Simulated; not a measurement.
Geometry relaxation of C$_{4}$H$_{8}$S$_{2}$

System: C$_{4}$H$_{8}$S$_{2}$ (1,3-dithiane), SMILES C1CSCSC1.
Method: wPBEh/def2-SV(P), RKS.

The atoms were displaced at random from an optimised geometry. Figures and captions count atoms from 1; the log counts them from 0 in places.

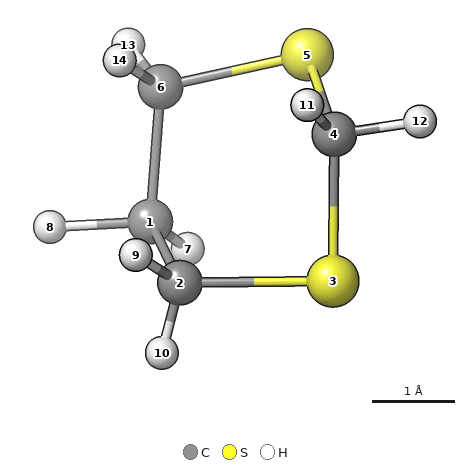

Fig. 1: The input geometry (ball-and-stick view, seen at a tilt; atoms are numbered from 1 in the order of the input). Bond lengths as drawn: C–C 1.58 to 1.66 Å, C–H 0.91 to 1.24 Å and C–S 1.77 to 1.88 Å.

The input
```yaml
crystal:
  periodic: [false, false, false]
  atoms:
    - {symbol: C, position_ang: [1.239823, 0.063481, -0.341169]}
    - {symbol: C, position_ang: [0.385899, 1.372543, -0.131960]}
    - {symbol: S, position_ang: [-1.164440, 1.205398, -1.188182]}
    - {symbol: C, position_ang: [-1.793209, -0.146602, -0.152752]}
    - {symbol: S, position_ang: [-0.965436, -1.703845, -0.329868]}
    - {symbol: C, position_ang: [0.621836, -1.235074, 0.493746]}
    - {symbol: H, position_ang: [1.479406, -0.204739, -1.323946]}
    - {symbol: H, position_ang: [2.267054, 0.219519, 0.327851]}
    - {symbol: H, position_ang: [0.261885, 1.594632, 0.848268]}
    - {symbol: H, position_ang: [0.884429, 2.015053, -0.529399]}
    - {symbol: H, position_ang: [-2.117497, 0.065653, 0.741399]}
    - {symbol: H, position_ang: [-2.735143, -0.326455, -0.633736]}
    - {symbol: H, position_ang: [1.243212, -2.045780, 0.524054]}
    - {symbol: H, position_ang: [0.358539, -0.897670, 1.559625]}
basis:
  gaussian:
    orbitals: def2-SV_P_.json
hamiltonian:
  xc: {name: wPBEh}
relax: {}
```

Run on 4 threads of Arm Neoverse V2, 24 GiB of memory available, shared host.

Command:
```bash
dft run run.yaml --threads 4 --pin off --max-ram 12180MiB --events-out events.jsonl --progress --plain --runs-dir runs
```

Output
```
The last accepted step is kept in runs//last_step.txt (removed where the run ends without a failure and the disk answers)
Functional definition: wPBEh
  name "wPBEh"
  parameter a = 0.25
  parameter omega = 0.11/bohr
  exchange = wpbe_x - a*pbe_x_sr(omega) + a*exact_x_sr(omega)
  correlation = pbe_c
1296 factors; integrals over basis functions are off by at most 2.7e-4 eV
148 factors; integrals over basis functions are off by at most 1.8e-7 eV
mean field evaluation 1: about -25916.5147 eV, gradient 5.8e1 eV
mean field evaluation 2: about -25908.5340 eV, gradient 7.9e1 eV
mean field evaluation 4: about -25924.8768 eV, gradient 1.4e0 eV
mean field evaluation 8: about -25924.9337 eV, gradient 4.0e-2 eV
mean field evaluation 16: about -25924.9337 eV, gradient 2.2e-5 eV
mean field -25924.93368547 eV, -952.7237403900 hartree, gradient 2.2e-5 eV, S^2 0.000000; 0 other end points of the search recorded, 0 dependent functions left out
the calculation of the forces begins
reference -25924.93371964 eV, -952.7237416455 hartree; 32, 32 occupied and 76, 76 virtual orbitals, 1296 factors
relax step   1: F+E_penalty+E_count = -25924.93368547 eV  Δ(F+E_penalty+E_count) = +0.000e0 eV  max|allowed force component| = 1.051e1 eV/Å  Δτ_max = 0.0000 Å  (27 SCF iters, accepted)
these checks for a lower state are left out or cut short: starts, cluster_reference, orbital_swaps, neighbouring_geometries, increment
1296 factors; integrals over basis functions are off by at most 2.7e-4 eV
148 factors; integrals over basis functions are off by at most 1.8e-7 eV
mean field -25927.40101070 eV, -952.8144129195 hartree, gradient 1.1e-5 eV, S^2 0.000000; 0 other end points of the search recorded, 0 dependent functions left out
the calculation of the forces begins
reference -25927.40104560 eV, -952.8144142023 hartree; 32, 32 occupied and 76, 76 virtual orbitals, 1296 factors
relax step   2: F+E_penalty+E_count = -25927.40101070 eV  Δ(F+E_penalty+E_count) = -2.467e0 eV  max|allowed force component| = 2.459e0 eV/Å  Δτ_max = 0.1930 Å  (29 SCF iters, accepted)
these checks for a lower state are left out or cut short: starts, cluster_reference, orbital_swaps, neighbouring_geometries, increment
1296 factors; integrals over basis functions are off by at most 2.7e-4 eV
148 factors; integrals over basis functions are off by at most 1.8e-7 eV
mean field -25927.66927388 eV, -952.8242714095 hartree, gradient 2.4e-5 eV, S^2 0.000000; 0 other end points of the search recorded, 0 dependent functions left out
the calculation of the forces begins
reference -25927.66930894 eV, -952.8242726982 hartree; 32, 32 occupied and 76, 76 virtual orbitals, 1296 factors
relax step   3: F+E_penalty+E_count = -25927.66927388 eV  Δ(F+E_penalty+E_count) = -2.683e-1 eV  max|allowed force component| = 3.604e-1 eV/Å  Δτ_max = 0.1477 Å  (28 SCF iters, accepted)
these checks for a lower state are left out or cut short: starts, cluster_reference, orbital_swaps, neighbouring_geometries, increment
1296 factors; integrals over basis functions are off by at most 2.7e-4 eV
148 factors; integrals over basis functions are off by at most 1.8e-7 eV
mean field evaluation 32: about -25927.6378 eV, gradient 1.9e-2 eV
mean field -25927.68350498 eV, -952.8247943930 hartree, gradient 1.3e-5 eV, S^2 0.000000; 0 other end points of the search recorded, 0 dependent functions left out
the calculation of the forces begins
reference -25927.68353997 eV, -952.8247956789 hartree; 32, 32 occupied and 76, 76 virtual orbitals, 1296 factors
relax step   4: F+E_penalty+E_count = -25927.68350498 eV  Δ(F+E_penalty+E_count) = -1.423e-2 eV  max|allowed force component| = 9.663e-2 eV/Å  Δτ_max = 0.0338 Å  (28 SCF iters, accepted)
these checks for a lower state are left out or cut short: starts, cluster_reference, orbital_swaps, neighbouring_geometries, increment
1296 factors; integrals over basis functions are off by at most 2.7e-4 eV
148 factors; integrals over basis functions are off by at most 1.8e-7 eV
mean field -25927.68407170 eV, -952.8248152194 hartree, gradient 1.3e-5 eV, S^2 0.000000; 0 other end points of the search recorded, 0 dependent functions left out
the calculation of the forces begins
reference -25927.68410665 eV, -952.8248165038 hartree; 32, 32 occupied and 76, 76 virtual orbitals, 1296 factors
relax step   5: F+E_penalty+E_count = -25927.68407170 eV  Δ(F+E_penalty+E_count) = -5.667e-4 eV  max|allowed force component| = 4.482e-2 eV/Å  Δτ_max = 0.0342 Å  (28 SCF iters, accepted)
these checks for a lower state are left out or cut short: starts, cluster_reference, orbital_swaps, neighbouring_geometries, increment
1296 factors; integrals over basis functions are off by at most 2.7e-4 eV
148 factors; integrals over basis functions are off by at most 1.8e-7 eV
mean field -25927.68477494 eV, -952.8248410631 hartree, gradient 1.3e-5 eV, S^2 0.000000; 0 other end points of the search recorded, 0 dependent functions left out
the calculation of the forces begins
reference -25927.68480991 eV, -952.8248423482 hartree; 32, 32 occupied and 76, 76 virtual orbitals, 1296 factors
relax step   6: F+E_penalty+E_count = -25927.68477494 eV  Δ(F+E_penalty+E_count) = -7.032e-4 eV  max|allowed force component| = 3.742e-2 eV/Å  Δτ_max = 0.0229 Å  (29 SCF iters, accepted)
these checks for a lower state are left out or cut short: starts, cluster_reference, orbital_swaps, neighbouring_geometries, increment
1296 factors; integrals over basis functions are off by at most 2.7e-4 eV
148 factors; integrals over basis functions are off by at most 1.8e-7 eV
mean field -25927.68481526 eV, -952.8248425447 hartree, gradient 6.3e-5 eV, S^2 0.000000; 0 other end points of the search recorded, 0 dependent functions left out
the calculation of the forces begins
reference -25927.68485024 eV, -952.8248438301 hartree; 32, 32 occupied and 76, 76 virtual orbitals, 1296 factors
relax step   7: F+E_penalty+E_count = -25927.68481526 eV  Δ(F+E_penalty+E_count) = -4.032e-5 eV  max|allowed force component| = 8.512e-3 eV/Å  Δτ_max = 0.0015 Å  (20 SCF iters, accepted)
1296 factors; integrals over basis functions are off by at most 2.7e-4 eV
148 factors; integrals over basis functions are off by at most 1.8e-7 eV
mean field evaluation 64: about -25927.6848 eV, gradient 8.7e-2 eV
```

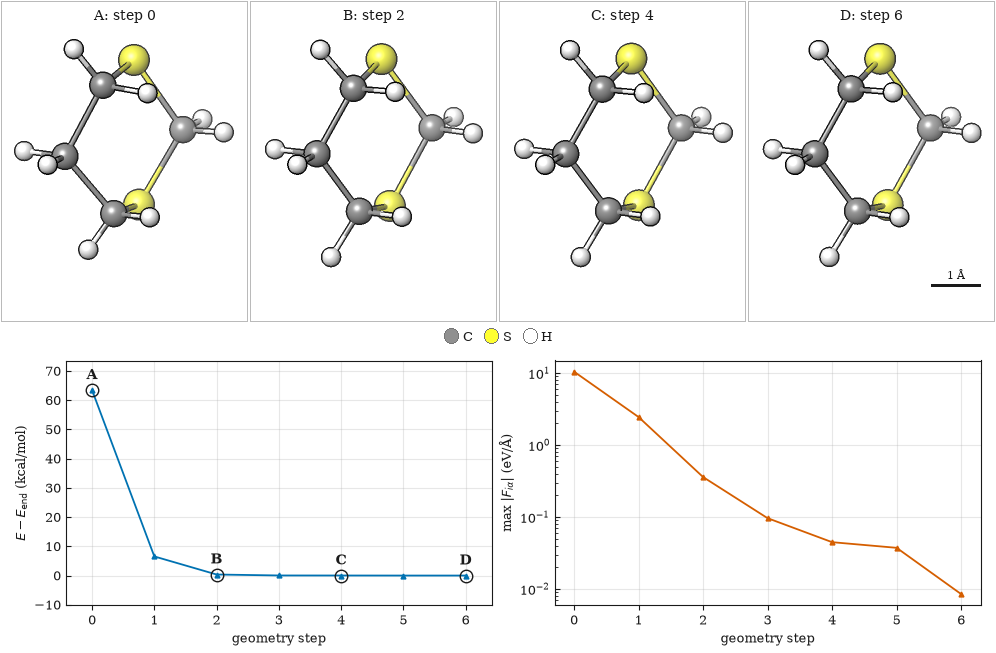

Fig. 2: Frames of the relaxation (ball-and-stick view, seen at a tilt) above the curves, on which the letters mark them (the first geometry is step 0 here and step 1 in the log).

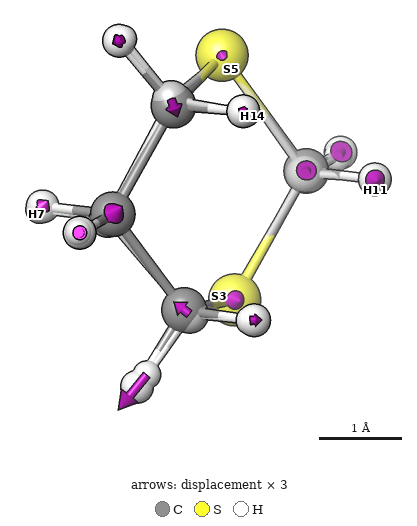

Fig. 3: Start (faint) and end (solid) with the displacements as pink arrows, magnified 3 times (ball-and-stick view, seen at a tilt). The two geometries are laid on each other by the best rigid fit. The energy falls by 63.4 kcal/mol in 6 geometry steps. Largest force component: 11 eV/Å at the start, 0.0085 eV/Å at the end. H10 moves most after the best rigid fit: 0.19 Å. Largest moves by element: H 0.19 Å, C 0.13 Å, S 0.10 Å. Among the contacts that change: C2–H10 0.905 → 1.103 Å, C1–C6 1.663 → 1.524 Å, C4–H11 0.975 → 1.105 Å, C1–H8 1.236 → 1.107 Å. Among the angles that change: C6–C1–H8 97.8° → 108.2°, H11–C4–H12 99.0° → 108.0°, S3–C4–H11 118.4° → 109.9°. (Atoms are counted from 1 in the order of the input.)

```
mean field -25927.68481526 eV, -952.8248425447 hartree, gradient 6.3e-5 eV, S^2 0.000000; 1 other end points of the search recorded, 0 dependent functions left out
the calculation of the forces begins
reference -25927.68485024 eV, -952.8248438301 hartree; 32, 32 occupied and 76, 76 virtual orbitals, 1296 factors
Total energy: -25927.68485024 eV, -952.8248438301 hartree
Atom 0 at     1.255119     0.027194    -0.213148 Å, force     0.000789     0.002235     0.008512 eV/Å
Atom 1 at     0.430413     1.308360    -0.170328 Å, force     0.000304    -0.000642    -0.004434 eV/Å
Atom 2 at    -1.132199     1.223272    -1.094521 Å, force    -0.001128     0.002656    -0.000574 eV/Å
Atom 3 at    -1.874385    -0.181767    -0.225943 Å, force    -0.000948     0.000178     0.000490 eV/Å
Atom 4 at    -0.938320    -1.729468    -0.314267 Å, force    -0.000460    -0.002674     0.000715 eV/Å
Atom 5 at     0.592500    -1.157155     0.480847 Å, force     0.000239    -0.001347    -0.003795 eV/Å
Atom 6 at     1.473266    -0.235771    -1.263141 Å, force    -0.002883    -0.000148    -0.000174 eV/Å
Atom 7 at     2.223501     0.222954     0.287058 Å, force     0.001171     0.000194     0.000701 eV/Å
Atom 8 at     0.216888     1.600588     0.875482 Å, force     0.001120    -0.001894    -0.000047 eV/Å
Atom 9 at     0.985945     2.141222    -0.632580 Å, force    -0.000140     0.000935    -0.000103 eV/Å
Atom 10 at    -2.062700     0.084870     0.829778 Å, force     0.000798    -0.000217    -0.000996 eV/Å
Atom 11 at    -2.847125    -0.372723    -0.706860 Å, force     0.000480     0.000020     0.000329 eV/Å
Atom 12 at     1.260374    -2.034526     0.470022 Å, force    -0.000027    -0.000923     0.000279 eV/Å
Atom 13 at     0.383081    -0.920936     1.541532 Å, force     0.000685     0.001626    -0.000902 eV/Å
Dipole moment:     0.259418     0.105108     0.333233 e Å
```

Trajectory as extended XYZ (Å, eV, eV/Å), 7 frames, from step=1 to step=7
```
14
Properties=species:S:1:pos:R:3:forces:R:3 step=1 energy=-25924.93368
C     1.2398    0.0635   -0.3412    0.8695  -0.5583   6.8825
C     0.3859    1.3725   -0.1320   -4.7765 -10.5092  -0.8271
S    -1.1644    1.2054   -1.1882    0.9534   0.3949   2.0116
C    -1.7932   -0.1466   -0.1528    0.8506  -1.2730  -6.5863
S    -0.9654   -1.7038   -0.3299    0.8684  -0.6867   0.6870
C     0.6218   -1.2351    0.4937   -2.7530   5.1555  -0.9062
H     1.4794   -0.2047   -1.3239    0.2905  -0.2931  -2.0266
H     2.2671    0.2195    0.3279   -2.0036  -0.0614  -1.9183
H     0.2619    1.5946    0.8483   -1.0401   0.6577   3.6579
H     0.8844    2.0151   -0.5294    6.2794   8.8524  -5.1352
H    -2.1175    0.0657    0.7414   -1.0625   1.7978   6.0769
H    -2.7351   -0.3265   -0.6337   -1.0719  -0.4764  -0.6680
H     1.2432   -2.0458    0.5241    2.0832  -2.5945  -0.0858
H     0.3585   -0.8977    1.5596    0.5126  -0.4059  -1.1624
14
Properties=species:S:1:pos:R:3:forces:R:3 step=2 energy=-25927.40101
C     1.3187    0.0523   -0.2187   -0.6008  -0.3741   1.1373
C     0.4668    1.3401   -0.1584   -0.7478  -2.4586  -0.3072
S    -1.1457    1.2064   -1.0693    0.2516   0.0929   0.1675
C    -1.9330   -0.2102   -0.2173    0.4753   0.3167  -0.6015
S    -1.0033   -1.7385   -0.2968    0.8013  -0.1262   0.0438
C     0.5788   -1.1769    0.4583    0.1288   1.8993   0.1988
H     1.5257   -0.2210   -1.2499    0.1501   0.0276  -0.6078
H     2.3252    0.2742    0.2922   -1.1736  -0.5025  -0.3738
H     0.2721    1.6038    0.8704   -0.1650   0.3321   0.7971
H     1.0189    2.1080   -0.6283    0.5750   1.5041  -0.7966
H    -2.1802    0.0519    0.7979    0.0363   0.2728   1.0128
H    -2.9037   -0.4012   -0.6907   -0.0368   0.0479  -0.4024
H     1.2426   -2.0298    0.4556    0.2913  -0.7020   0.0095
H     0.3835   -0.8830    1.5190    0.0146  -0.3301  -0.2776
14
Properties=species:S:1:pos:R:3:forces:R:3 step=3 energy=-25927.66927
C     1.2561    0.0270   -0.2087   -0.1098  -0.0705   0.1521
C     0.4306    1.3136   -0.1725   -0.1856  -0.1161  -0.2061
S    -1.1443    1.2420   -1.1096    0.2119  -0.3279   0.3126
C    -1.8650   -0.1856   -0.2277   -0.2148   0.3604   0.0178
S    -0.9344   -1.7251   -0.3333    0.1171  -0.0451   0.1298
C     0.5929   -1.1671    0.4921    0.0009   0.2593  -0.3357
H     1.4766   -0.2340   -1.2584    0.0022  -0.0425   0.0120
H     2.2244    0.2187    0.2975   -0.0519   0.0441  -0.0435
H     0.1967    1.5924    0.8716    0.0679   0.1001  -0.0080
H     0.9813    2.1425   -0.6494    0.0424  -0.0024   0.1438
H    -2.0428    0.0921    0.8341    0.0684  -0.0840  -0.1939
H    -2.8502   -0.3692   -0.6910    0.0741  -0.0292   0.0229
H     1.2634   -2.0421    0.4662   -0.0112   0.0030   0.0512
H     0.3809   -0.9291    1.5532   -0.0115  -0.0494  -0.0547
14
Properties=species:S:1:pos:R:3:forces:R:3 step=4 energy=-25927.68351
C     1.2552    0.0291   -0.2088    0.0128   0.0044   0.0206
C     0.4291    1.3087   -0.1706    0.0305  -0.0016   0.0145
S    -1.1257    1.2151   -1.1008   -0.0966   0.0470  -0.0487
C    -1.8792   -0.1796   -0.2249    0.0691   0.0063   0.0185
S    -0.9435   -1.7268   -0.3037   -0.0190  -0.0610  -0.0400
C     0.5927   -1.1580    0.4785    0.0323  -0.0013   0.0845
H     1.4783   -0.2367   -1.2569   -0.0026   0.0293  -0.0124
H     2.2216    0.2281    0.2955   -0.0155  -0.0249  -0.0044
H     0.2107    1.6080    0.8730    0.0166  -0.0244  -0.0185
H     0.9876    2.1385   -0.6351   -0.0164   0.0110  -0.0004
H    -2.0662    0.0938    0.8292   -0.0165   0.0086  -0.0011
H    -2.8506   -0.3747   -0.7066   -0.0001   0.0192  -0.0023
H     1.2613   -2.0340    0.4500   -0.0038  -0.0241   0.0166
H     0.3950   -0.9354    1.5452    0.0092   0.0114  -0.0270
14
Properties=species:S:1:pos:R:3:forces:R:3 step=5 energy=-25927.68407
C     1.2553    0.0251   -0.2210    0.0062   0.0098   0.0325
C     0.4326    1.3061   -0.1654    0.0002   0.0448  -0.0018
S    -1.1309    1.2285   -1.0892    0.0062  -0.0314   0.0098
C    -1.8750   -0.1823   -0.2289    0.0095  -0.0009   0.0038
S    -0.9371   -1.7312   -0.3056    0.0043   0.0355  -0.0081
C     0.5946   -1.1526    0.4841    0.0037  -0.0400   0.0207
H     1.4566   -0.2397   -1.2735    0.0103  -0.0002  -0.0065
H     2.2307    0.2183    0.2668   -0.0056  -0.0024  -0.0041
H     0.2201    1.5865    0.8844    0.0015  -0.0016  -0.0148
H     0.9882    2.1451   -0.6174   -0.0148  -0.0135  -0.0070
H    -2.0765    0.0835    0.8246    0.0040  -0.0002  -0.0024
H    -2.8410   -0.3761   -0.7216   -0.0110  -0.0001   0.0023
H     1.2630   -2.0303    0.4840   -0.0162   0.0051  -0.0117
H     0.3857   -0.9047    1.5426    0.0016  -0.0047  -0.0126
14
Properties=species:S:1:pos:R:3:forces:R:3 step=6 energy=-25927.68478
C     1.2554    0.0276   -0.2118   -0.0035  -0.0098  -0.0374
C     0.4305    1.3085   -0.1712   -0.0099  -0.0047   0.0127
S    -1.1326    1.2232   -1.0954    0.0093  -0.0035   0.0070
C    -1.8741   -0.1816   -0.2254   -0.0031  -0.0020  -0.0070
S    -0.9386   -1.7297   -0.3150    0.0073   0.0073   0.0047
C     0.5927   -1.1577    0.4803   -0.0113   0.0086   0.0072
H     1.4734   -0.2354   -1.2619    0.0037   0.0000   0.0014
H     2.2239    0.2231    0.2880    0.0016   0.0025   0.0062
H     0.2160    1.5998    0.8746   -0.0002   0.0079   0.0007
H     0.9858    2.1416   -0.6331    0.0021  -0.0003   0.0007
H    -2.0618    0.0853    0.8304    0.0034  -0.0008  -0.0023
H    -2.8471   -0.3724   -0.7057   -0.0017   0.0000   0.0010
H     1.2604   -2.0352    0.4696    0.0020   0.0014   0.0008
H     0.3825   -0.9209    1.5406    0.0002  -0.0066   0.0044
14
Properties=species:S:1:pos:R:3:forces:R:3 step=7 energy=-25927.68482
C     1.2551    0.0272   -0.2131    0.0008   0.0022   0.0085
C     0.4304    1.3084   -0.1703    0.0003  -0.0006  -0.0044
S    -1.1322    1.2233   -1.0945   -0.0011   0.0027  -0.0006
C    -1.8744   -0.1818   -0.2259   -0.0009   0.0002   0.0005
S    -0.9383   -1.7295   -0.3143   -0.0005  -0.0027   0.0007
C     0.5925   -1.1572    0.4808    0.0002  -0.0013  -0.0038
H     1.4733   -0.2358   -1.2631   -0.0029  -0.0001  -0.0002
H     2.2235    0.2230    0.2871    0.0012   0.0002   0.0007
H     0.2169    1.6006    0.8755    0.0011  -0.0019   0.0000
H     0.9859    2.1412   -0.6326   -0.0001   0.0009  -0.0001
H    -2.0627    0.0849    0.8298    0.0008  -0.0002  -0.0010
H    -2.8471   -0.3727   -0.7069    0.0005   0.0000   0.0003
H     1.2604   -2.0345    0.4700    0.0000  -0.0009   0.0003
H     0.3831   -0.9209    1.5415    0.0007   0.0016  -0.0009
```

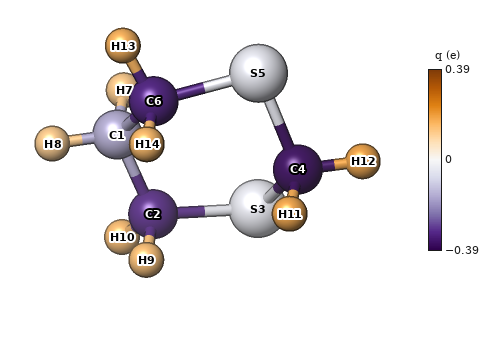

Fig. 4: Mulliken charges, as the colour of each atom (ball-and-stick view, seen at a tilt; atoms are numbered from 1 in the order of the input). By element: C −0.37 to −0.16, S −0.04 and H +0.12 to +0.19 e.

Summary

| quantity | value |
| --- | --- |
| outcome | converged |
| total energy | −952.824844 hartree |
| basis functions | 108 |
| largest force | 0.009 eV/Å |
| SCF solution under orbital rotations | stable |
| dipole moment | 2.09 D |
| wall time | 15 s (CPU time 57 s) |
| peak memory | 0.3 GiB |
